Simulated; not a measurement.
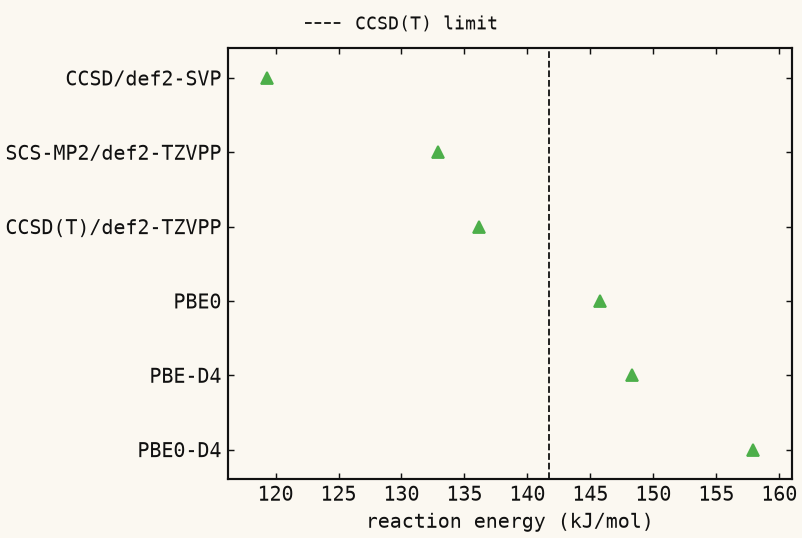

Electronic reaction energy of Si₂N₂H₇Cl (N[Si](N)([SiH3])Cl) → SiN₂H₄ (N[Si]N) [singlet] + SiH₃Cl ([SiH3]Cl) (SMILES in brackets) at several levels (functionals in def2-TZVPP unless a basis is named), isolated molecules at PBE0-D4 triple-zeta geometries, minima by their frequencies, no zero-point or thermal terms. The line is frozen-core CCSD(T) at the basis limit (MP2 extrapolated from triple and quadruple zeta, plus CCSD(T) less MP2 in a smaller set). No dispersion term is added to PBE0. The distance of CCSD/def2-SVP, SCS-MP2/def2-TZVPP and CCSD(T)/def2-TZVPP to the limit includes basis error. The limit lies 5.5 kJ/mol from CCSD(T)/def2-TZVPP, so the line itself is uncertain by a part of that.

**What do zero-point energy and temperature add?**

Zero-point change −3.7 kJ/mol; at 298.15 K and 1 bar the CCSD(T) limit plus thermal terms gives an enthalpy of reaction of 137.6 and a free energy of 96.0 kJ/mol (harmonic PBE0-D4 modes, ideal gas).

**Give the values.**

| level | kJ/mol | less CCSD(T) limit |
| --- | --- | --- |
| CCSD/def2-SVP | 119.3 | −22.4 |
| SCS-MP2/def2-TZVPP | 132.9 | −8.8 |
| CCSD(T)/def2-TZVPP | 136.2 | −5.5 |
| PBE0 | 145.8 | 4.1 |
| PBE-D4 | 148.3 | 6.6 |
| PBE0-D4 | 157.9 | 16.2 |
| CCSD(T) limit | 141.7 | 0.0 |
